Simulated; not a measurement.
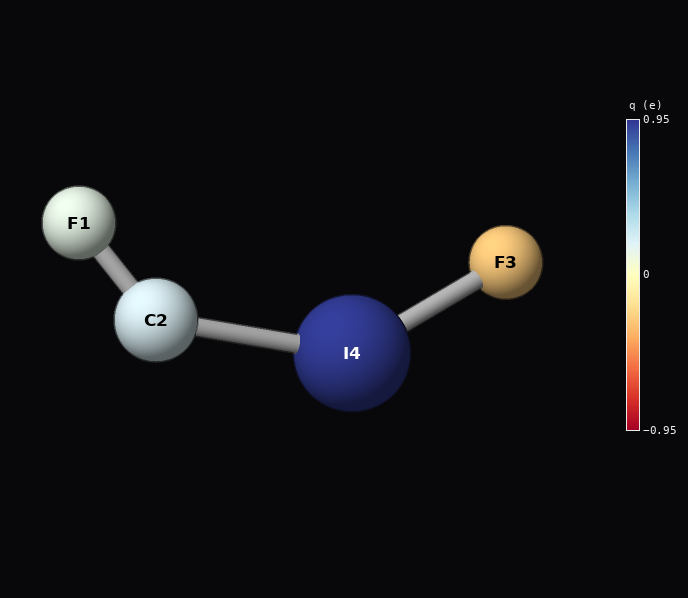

Atoms are coloured by their Mulliken charges. Charge +1, singlet. Computed geometry: PBE0-D4/def2-TZVP optimisation. No frequency run is at hand to confirm it as a minimum. Method: RKS PBE0-D4/def2-TZVP, core potentials on I.

### Which atom carries the highest charge (most positive or least negative)?

I4 (0.93 e).

### And the lowest?

F3 (−0.26 e).

Give the Mulliken charges atom by atom.

```tsv
atom	value (e)
F1	0.14
C2	0.20
F3	−0.26
I4	0.93
```

Mulliken values depend strongly on the basis set and can even reverse the polarity of a bond.

Cost: the PBE0-D4/def2-TZVP run behind this (4 atoms in its input) needed 18 s (wall time) on 2 threads of Intel Xeon Platinum 8259CL. The host was shared, and the program was a development build.
